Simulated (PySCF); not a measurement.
## Two runs on PbH3S3

System: PbH3S3, charge +1.
Method of run A: RKS PBE0, Pb def2-SVP with ECP60, S def2-SVP, H def2-SVP; non-relativistic Hamiltonian with a scalar-relativistic core potential; density fitting (PySCF 2.14.0).

Text and figures count atoms from 1; the logs count them from 0 in places.

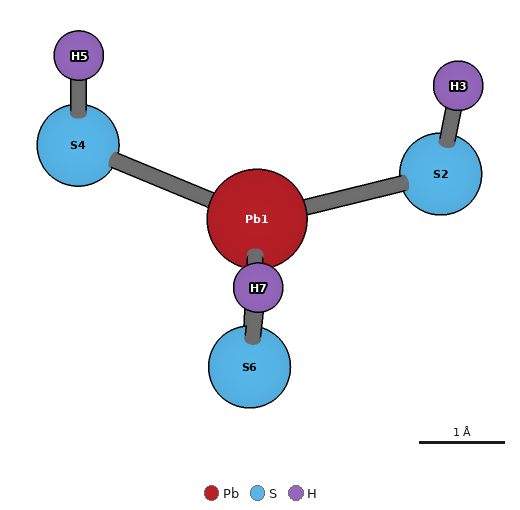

**Figure 1.** The input geometry (ball-and-stick view, seen at a tilt; atoms are numbered from 1 in the order of the input). Sticks mark near contacts. Bond lengths as drawn: H–S 1.36 Å and Pb–S 2.49 Å.

**Input file, run A**
```python
mol = gto.M(atom='''
Pb     0.00000     0.00000     0.03500
S      2.48398     0.00001    -0.11494
H      2.59888     0.00001     1.23891
S     -1.24200     2.15118    -0.11494
H     -1.29945     2.25069     1.23891
S     -1.24198    -2.15119    -0.11494
H     -1.29943    -2.25071     1.23891''',
    basis={'Pb': 'def2-SVP', 'S': 'def2-SVP', 'H': 'def2-SVP'},
    ecp={'Pb': 'def2-SVP'},
    charge=1, spin=0)
mf = dft.RKS(mol, xc='PBE0')
mf.grids.atom_grid = (50, 194)  # f atoms: at least (60, 302), unpruned
mf = mf.density_fit()  # Pb def2-universal-JKFIT, S def2-universal-JKFIT, H def2-universal-JKFIT
mf.conv_tol = 1e-08; mf.max_cycle = 55
mf.kernel(dm0)
```

The script is an equivalent of the set-up of the self-consistent field. The run itself was carried out by a driver, which started from the orbitals of the step before it where there was one and computed the further properties.

Command:
```bash
OMP_NUM_THREADS=2 python <driver script>
```

Hardware: 2 threads of Arm Neoverse V1, 24 GiB of memory available, shared host.

**Output (run A)**
```
init E= -1402.12662724272
  HOMO = -0.423332312335382  LUMO = -0.389963002396867  gap/eV = 0.90803
cycle= 1 E= -1387.86440482554  delta_E= 14.3  |g|= 1.11  |ddm|= 3.29
  HOMO = -0.501223627247763  LUMO = -0.317090356748565  gap/eV = 5.01052
cycle= 2 E= -1387.6760123991  delta_E= 0.188  |g|= 1.23  |ddm|= 3.31
  HOMO = -0.453034776239436  LUMO = -0.346207307056562  gap/eV = 2.90692
cycle= 3 E= -1388.18751504536  delta_E= -0.512  |g|= 0.138  |ddm|= 2.05
  HOMO = -0.450793390918518  LUMO = -0.332359244661745  gap/eV = 3.22276
cycle= 4 E= -1388.1929386971  delta_E= -0.00542  |g|= 0.0303  |ddm|= 0.251
  HOMO = -0.452996948581489  LUMO = -0.335346728266355  gap/eV = 3.20143
cycle= 5 E= -1388.19319659418  delta_E= -0.000258  |g|= 0.00991  |ddm|= 0.0489
  HOMO = -0.453245622673244  LUMO = -0.335250284063321  gap/eV = 3.21082
cycle= 6 E= -1388.1932294544  delta_E= -3.29e-05  |g|= 0.00193  |ddm|= 0.014
  HOMO = -0.452941354174455  LUMO = -0.334956711458123  gap/eV = 3.21053
cycle= 7 E= -1388.19323067236  delta_E= -1.22e-06  |g|= 0.000352  |ddm|= 0.00314
  HOMO = -0.452963674551596  LUMO = -0.334981126324759  gap/eV = 3.21047
cycle= 8 E= -1388.19323071672  delta_E= -4.44e-08  |g|= 5.55e-05  |ddm|= 0.000487
  HOMO = -0.452960461514004  LUMO = -0.334979568830573  gap/eV = 3.21042
cycle= 9 E= -1388.19323071771  delta_E= -9.92e-10  |g|= 1.28e-05  |ddm|= 0.00012
  HOMO = -0.452961350348448  LUMO = -0.334979910986162  gap/eV = 3.21044
Extra cycle  E= -1388.1932307176  delta_E= 1.08e-10  |g|= 2.1e-05  |ddm|= 5.68e-05
converged SCF energy = -1388.1932307176
```

For run B the input was changed thus:
```diff
-Pb     0.00000     0.00000     0.03500
-S      2.48398     0.00001    -0.11494
-H      2.59888     0.00001     1.23891
-S     -1.24200     2.15118    -0.11494
-H     -1.29945     2.25069     1.23891
-S     -1.24198    -2.15119    -0.11494
-H     -1.29943    -2.25071     1.23891''',
+Pb     0.00000     0.00000     0.00000
+S      2.45100     0.00000     0.00000
+H      2.78100     0.00000     1.30000
+S     -1.22550     2.12260     0.00000
+H     -1.39050     2.40840     1.30000
+S     -1.22550    -2.12260     0.00000
+H     -1.39050    -2.40840     1.30000''',
```

Predict how the results change.

With the same method and basis, run B lies 8.0 kcal/mol higher. The number of SCF iterations is the same.

**Output (run B)**
```
init E= -1402.18488907469
  HOMO = -0.427483615410687  LUMO = -0.405477661107188  gap/eV = 0.59881
cycle= 1 E= -1387.87790509111  delta_E= 14.3  |g|= 1.06  |ddm|= 3.26
  HOMO = -0.493181989959484  LUMO = -0.303504228310757  gap/eV = 5.16139
cycle= 2 E= -1387.7399878643  delta_E= 0.138  |g|= 1.14  |ddm|= 3.13
  HOMO = -0.453507574351162  LUMO = -0.350261707686895  gap/eV = 2.80946
cycle= 3 E= -1388.17540147938  delta_E= -0.435  |g|= 0.133  |ddm|= 1.93
  HOMO = -0.449255884087835  LUMO = -0.332944889168257  gap/eV = 3.16498
cycle= 4 E= -1388.18043744846  delta_E= -0.00504  |g|= 0.0211  |ddm|= 0.247
  HOMO = -0.452759894743791  LUMO = -0.336063332439464  gap/eV = 3.17548
cycle= 5 E= -1388.18054834625  delta_E= -0.000111  |g|= 0.00459  |ddm|= 0.0389
  HOMO = -0.452117047457863  LUMO = -0.335579051936061  gap/eV = 3.17116
cycle= 6 E= -1388.18055494534  delta_E= -6.6e-06  |g|= 0.00115  |ddm|= 0.00711
  HOMO = -0.452078934061813  LUMO = -0.335528911721093  gap/eV = 3.17149
cycle= 7 E= -1388.1805553843  delta_E= -4.39e-07  |g|= 0.000233  |ddm|= 0.00152
  HOMO = -0.452096439859485  LUMO = -0.335552704177607  gap/eV = 3.17132
cycle= 8 E= -1388.18055540306  delta_E= -1.88e-08  |g|= 7.45e-05  |ddm|= 0.000416
  HOMO = -0.452089895865893  LUMO = -0.335547995923173  gap/eV = 3.17127
cycle= 9 E= -1388.1805554049  delta_E= -1.84e-09  |g|= 1.19e-05  |ddm|= 0.000121
  HOMO = -0.452090894687192  LUMO = -0.335548586765512  gap/eV = 3.17128
Extra cycle  E= -1388.18055540484  delta_E= 6e-11  |g|= 1.84e-05  |ddm|= 5.21e-05
converged SCF energy = -1388.18055540484
```

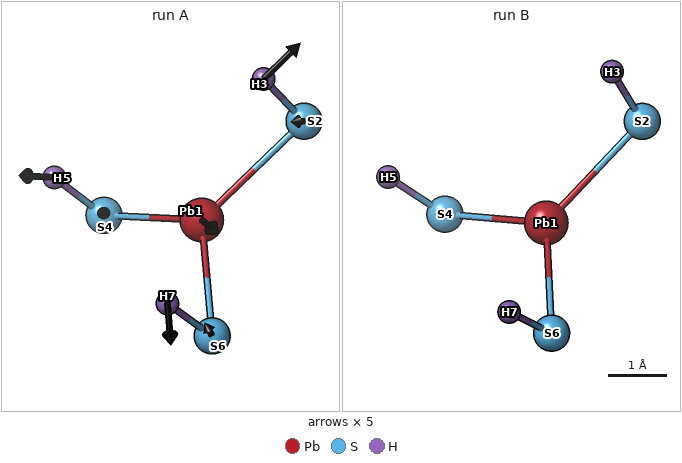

**Figure 2.** The two input geometries at one scale (ball-and-stick view, seen at a tilt). The black arrows on the first give the shifts of the atoms after the best rigid fit, magnified 5 times. The largest moves after the best rigid fit, 0.18 Å, are those of H3, H5 and H7. Largest moves by element: H 0.18 Å, Pb 0.11 Å, S 0.06 Å. Among the contacts that change: Pb1–S2 2.488 → 2.451 Å, S2–H3 1.359 → 1.341 Å.

**The two runs side by side**

| quantity | run A | run B |
| --- | --- | --- |
| outcome | converged | converged |
| total energy (hartree) | −1388.193231 | −1388.180555 |
| HOMO (eV) | −12.33 | −12.30 |
| LUMO (eV) | −9.12 | −9.13 |
| SCF iterations | 9 | 9 |
| basis functions | 95 | 95 |
| wall time (shared host) | 1.5 s | 2.2 s |
